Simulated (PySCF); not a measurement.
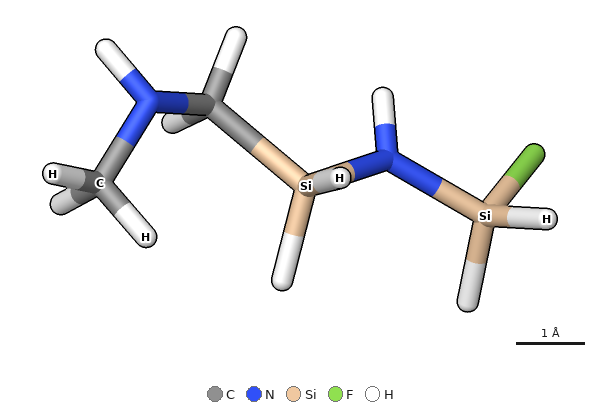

*The structure as given in the input (stick view, seen at a tilt).*

Run report: C$_{2}$H$_{11}$FN$_{2}$Si$_{2}$, NMR shielding calculation

C$_{2}$H$_{11}$FN$_{2}$Si$_{2}$, SMILES CNC[SiH2]N[SiH2]F, computed with GIAO PBE0/pcSseg-1 NMR shielding, non-relativistic, gas phase (PySCF 2.14.0).

The geometry comes from this level: GFN2-xTB. It belongs to a series of runs on one base structure; here: H on C replaced by NHCH3. Figures and captions count atoms from 1; the log counts them from 0 in places.

## Input
```
{"job": {"kind": "nmr", "xc": "PBE0", "basis": "pcSseg-1"}, "charge": 0, "multiplicity": 1}
C     -2.942855    -0.084689    -0.392179
N     -2.134316     0.895026     0.297466
C     -0.820910     1.080993    -0.300232
Si     0.282280    -0.455332    -0.064817
N      1.912980     0.067944    -0.334276
Si     3.331496    -0.898414    -0.429090
F      4.524190     0.166851    -0.612672
H     -2.477355    -1.063395    -0.284466
H     -3.930073    -0.114920     0.066311
H     -3.059298     0.123387    -1.467724
H     -2.630333     1.782995     0.302825
H     -0.360861     1.937729     0.198129
H     -0.894522     1.340681    -1.370876
H      0.034728    -1.503473    -1.063358
H      0.110499    -0.999337     1.286342
H      2.082576     1.060199    -0.290515
H      3.341189    -1.723271    -1.624828
H      3.621827    -1.606656     0.807541
```

The first line tells a small driver script what to run in PySCF; the rest is the geometry in Å.

Hardware: 1 CPU thread, shared host.

Command:
```bash
OMP_NUM_THREADS=1 python <driver script> task.json out
```

## The program's output
```
coarse grid: 15456 points
cycle   1  E = -870.4938249495  dE =  5.047e-01  |g| = 7.156e-01  |ddm| = 3.705e+00
cycle   2  E = -870.4156882018  dE =  7.814e-02  |g| = 9.966e-01  |ddm| = 1.296e+00
cycle   3  E = -870.5902850670  dE = -1.746e-01  |g| = 5.901e-02  |ddm| = 7.741e-01
cycle   4  E = -870.5908109330  dE = -5.259e-04  |g| = 2.599e-02  |ddm| = 6.506e-02
cycle   5  E = -870.5909483177  dE = -1.374e-04  |g| = 6.834e-03  |ddm| = 2.479e-02
cycle   6  E = -870.5909581904  dE = -9.873e-06  |g| = 1.738e-03  |ddm| = 7.178e-03
final grid: 138952 points
cycle   7  E = -870.6310917159  dE = -2.692e-05  |g| = 9.063e-03  |ddm| = 2.004e-02
cycle   8  E = -870.6310775092  dE =  1.421e-05  |g| = 1.220e-02  |ddm| = 1.788e-02
cycle   9  E = -870.6311103612  dE = -3.285e-05  |g| = 8.162e-04  |ddm| = 1.019e-02
cycle  10  E = -870.6311104888  dE = -1.277e-07  |g| = 2.408e-04  |ddm| = 7.343e-04
cycle  11  E = -870.6311105006  dE = -1.176e-08  |g| = 5.743e-05  |ddm| = 2.200e-04
cycle  12  E = -870.6311105011  dE = -5.437e-10  |g| = 2.494e-05  |ddm| = 5.746e-05
```

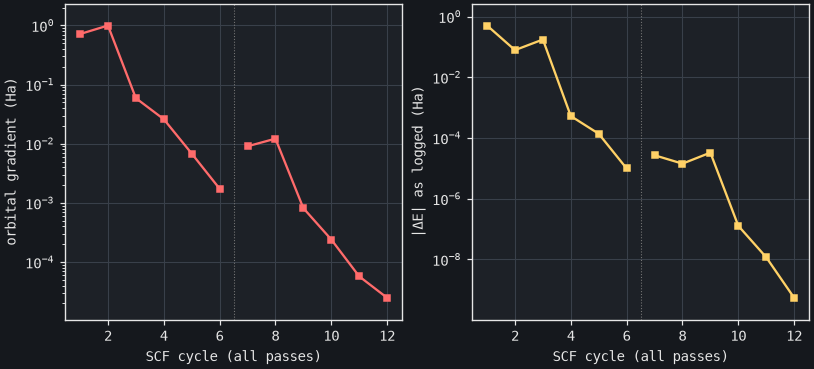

*Convergence of the self-consistent field: orbital gradient and size of the energy change against the SCF cycle. The dotted line marks the change from a coarse to the final integration grid.*

The first 6 cycles use a coarse grid, the final grid takes over at cycle 7, and the field converges after 12 cycles in all.

```
converged SCF energy = -870.6311105011

GIAO shielding tensors (ppm)
atom      isotropic    diamagn.    paramagn.     s11        s22        s33       span
  0 C      144.111     245.768    -101.657    117.338    134.013    180.981     63.644
  1 N      233.151     316.595     -83.443    197.143    217.579    284.731     87.588
  2 C      143.733     253.465    -109.732    117.637    126.048    187.513     69.877
  3 Si     386.318     881.749    -495.432    354.100    381.728    423.125     69.025
  4 N      254.513     327.403     -72.891    202.637    271.407    289.494     86.857
  5 Si     358.641     876.387    -517.746    334.324    352.066    389.533     55.210
  6 F      375.723     464.493     -88.770    320.866    380.566    425.737    104.871
  7 H       29.562      30.385      -0.823     25.367     28.654     34.666      9.299
  8 H       28.804      27.542       1.263     24.464     26.483     35.466     11.002
  9 H       29.304      28.942       0.362     25.745     26.872     35.295      9.550
 10 H       31.585      31.325       0.260     21.275     31.370     42.110     20.835
 11 H       28.976      33.535      -4.559     24.480     28.642     33.806      9.326
 12 H       29.029      32.724      -3.694     24.156     29.361     33.570      9.414
 13 H       26.649      31.412      -4.763     22.634     26.662     30.652      8.018
 14 H       26.796      31.036      -4.240     22.909     26.159     31.320      8.412
 15 H       32.035      34.231      -2.196     22.674     31.242     42.190     19.516
 16 H       26.442      28.276      -1.835     22.967     24.656     31.702      8.735
 17 H       26.362      28.168      -1.806     22.769     24.588     31.728      8.958
```

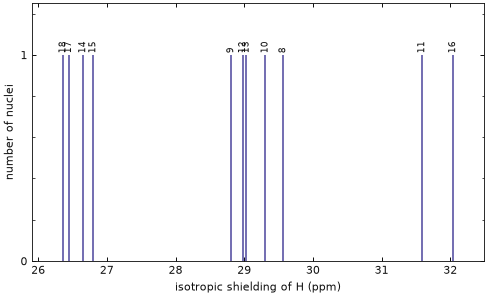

*Isotropic shieldings of the hydrogen nuclei in this fixed geometry, labelled by atom number; shielding grows to the right, so chemical shift grows to the left.*

The least shielded is H18 (26.4 ppm), the most shielded H16 (32.0 ppm).

## Results in brief

| quantity | value |
| --- | --- |
| outcome | converged |
| total energy | −870.631111 hartree |
| HOMO | −6.47 eV |
| LUMO | 0.13 eV |
| dipole moment | 2.26 D |
| isotropic shielding, C | 143.7 to 144.1 ppm |
| isotropic shielding, N | 233.2 to 254.5 ppm |
| isotropic shielding, Si | 358.6 to 386.3 ppm |
| isotropic shielding, F | 375.7 ppm |
| isotropic shielding, H | 26.4 to 32.0 ppm |
| wall time | 52 s |
| peak memory | 0.84 GiB |

Hardware: one thread of Arm Neoverse N1. The machine was shared with other jobs.
